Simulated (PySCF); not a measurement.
C7H12: NMR shielding calculation

- system: C7H12
- method: GIAO BHandHLYP/def2-SVP NMR shielding, non-relativistic, gas phase (PySCF 2.14.0)

The geometry comes from this level: GFN2-xTB. It belongs to a series of runs on one base structure; here: BHandHLYP/def2-SVP; level_shift 0.3. Figures and captions count atoms from 1; the log counts them from 0 in places.

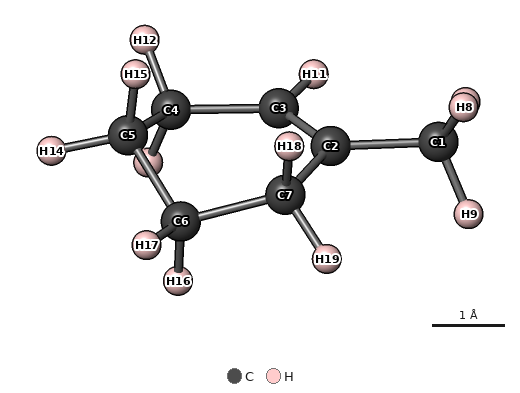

*The structure as given in the input (ball-and-stick view, seen at a tilt; atoms are numbered from 1 in the order of the input).*

Bond lengths as drawn: C–C 1.33 to 1.53 Å and C–H 1.08 to 1.10 Å.

### Input file
```
{"job": {"kind": "nmr", "xc": "BHandHLYP", "basis": "def2-SVP", "pop": true, "scf": {"level_shift": 0.3}}, "charge": 0, "multiplicity": 1}
C      2.421186     0.557915    -0.206377
C      0.944124     0.303503    -0.175353
C      0.053126     1.238251    -0.472631
C     -1.430956     1.033219    -0.441511
C     -1.806478    -0.234937     0.319113
C     -0.913498    -1.384054    -0.133559
C      0.535651    -1.084342     0.238299
H      2.862350     0.333020     0.764615
H      2.902455    -0.084020    -0.944448
H      2.634758     1.594218    -0.455664
H      0.382118     2.223996    -0.775297
H     -1.910062     1.903390     0.015596
H     -1.800072     0.969374    -1.471483
H     -2.857945    -0.475965     0.149730
H     -1.666310    -0.072684     1.390038
H     -0.996159    -1.497119    -1.216739
H     -1.230795    -2.321218     0.328617
H      0.663361    -1.179270     1.322111
H      1.203343    -1.814028    -0.227357
```

The first line tells a small driver script what to run in PySCF; the rest is the geometry in Å.

Launched with:
```bash
OMP_NUM_THREADS=1 python <driver script> task.json out
```

### Log
```
final grid: 142920 points
cycle   1  E = -273.5502624114  dE =  1.060e+00  |g| = 3.300e-01  |ddm| = 4.294e+00
cycle   2  E = -273.5858396732  dE = -3.558e-02  |g| = 9.204e-02  |ddm| = 3.973e-01
cycle   3  E = -273.5887928515  dE = -2.953e-03  |g| = 3.955e-02  |ddm| = 1.812e-01
cycle   4  E = -273.5893089778  dE = -5.161e-04  |g| = 8.572e-03  |ddm| = 5.913e-02
cycle   5  E = -273.5893498408  dE = -4.086e-05  |g| = 3.389e-03  |ddm| = 2.538e-02
cycle   6  E = -273.5893564744  dE = -6.634e-06  |g| = 1.137e-03  |ddm| = 1.048e-02
cycle   7  E = -273.5893575222  dE = -1.048e-06  |g| = 4.578e-04  |ddm| = 4.727e-03
cycle   8  E = -273.5893577252  dE = -2.031e-07  |g| = 1.895e-04  |ddm| = 2.006e-03
cycle   9  E = -273.5893577642  dE = -3.899e-08  |g| = 8.611e-05  |ddm| = 8.491e-04
cycle  10  E = -273.5893577719  dE = -7.693e-09  |g| = 3.824e-05  |ddm| = 3.440e-04
cycle  11  E = -273.5893577735  dE = -1.552e-09  |g| = 1.890e-05  |ddm| = 1.527e-04
cycle  12  E = -273.5893577738  dE = -3.216e-10  |g| = 9.088e-06  |ddm| = 6.405e-05
level shift removed, Fock matrix diagonalised once more
converged SCF energy = -273.5893577738

GIAO shielding tensors (ppm)
atom      isotropic    diamagn.    paramagn.     s11        s22        s33       span
  0 C      171.429     243.311     -71.882    152.433    165.872    195.984     43.551
  1 C       61.753     257.788    -196.035    -47.869     58.695    174.432    222.300
  2 C       74.036     254.060    -180.024    -25.616     88.797    158.927    184.543
  3 C      169.939     247.351     -77.412    162.138    172.920    174.759     12.622
  4 C      172.154     246.533     -74.380    166.636    173.919    175.907      9.271
  5 C      171.802     245.944     -74.142    167.568    173.897    173.941      6.373
  6 C      165.528     247.386     -81.858    155.543    165.057    175.984     20.442
  7 H       30.385      29.142       1.243     26.657     28.745     35.752      9.095
  8 H       30.425      28.971       1.455     26.753     28.605     35.918      9.164
  9 H       30.414      29.733       0.681     26.290     29.355     35.597      9.307
 10 H       26.564      33.910      -7.346     23.771     26.407     29.513      5.741
 11 H       30.155      29.850       0.305     25.579     28.229     36.656     11.077
 12 H       30.047      30.518      -0.470     26.183     27.890     36.070      9.887
 13 H       30.430      29.123       1.307     25.754     28.343     37.193     11.440
 14 H       30.768      32.611      -1.843     27.067     28.706     36.531      9.465
 15 H       30.700      32.307      -1.607     26.958     28.789     36.353      9.395
 16 H       30.386      29.781       0.605     25.516     28.521     37.120     11.604
 17 H       30.117      32.194      -2.077     26.370     28.650     35.330      8.961
 18 H       30.350      31.465      -1.115     25.530     29.849     35.671     10.141
```

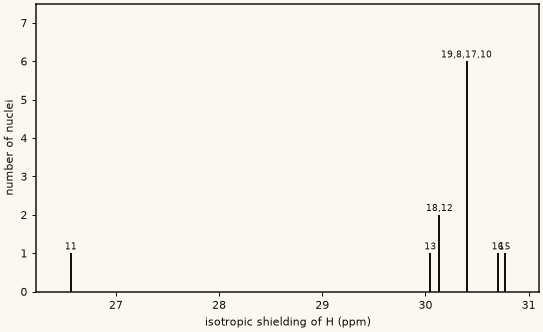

*Isotropic shieldings of the hydrogen nuclei in this fixed geometry, labelled by atom number; shielding grows to the right, so chemical shift grows to the left.*

The least shielded is H11 (26.6 ppm), the most shielded H15 (30.8 ppm).

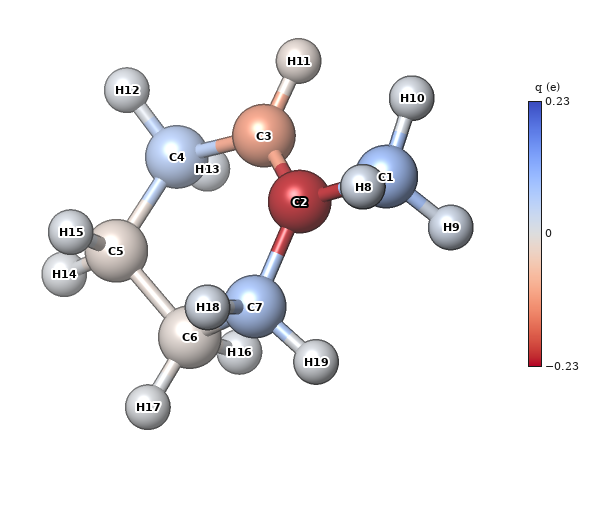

*Mulliken charges, as the colour of each atom (ball-and-stick view, seen at a tilt; atoms are numbered from 1 in the order of the input; Mulliken charges depend strongly on the basis).*

By element: C −0.22 to +0.09 and H −0.01 to +0.02 e.

### Summary

```csv
quantity,value
outcome,converged
total energy,−273.589358 hartree
HOMO,−7.55 eV
LUMO,2.08 eV
dipole moment,0.23 D
"isotropic shielding, C",61.8 to 172.2 ppm
"isotropic shielding, H",26.6 to 30.8 ppm
hardware,"1 CPU thread, shared host"
wall time,31 s
peak memory,0.76 GiB
```

Settings chosen away from the usual ones: BHandHLYP/def2-SVP; level_shift 0.3.

Hardware used: one thread of Intel Xeon Platinum 8488C. The machine was shared with other jobs.
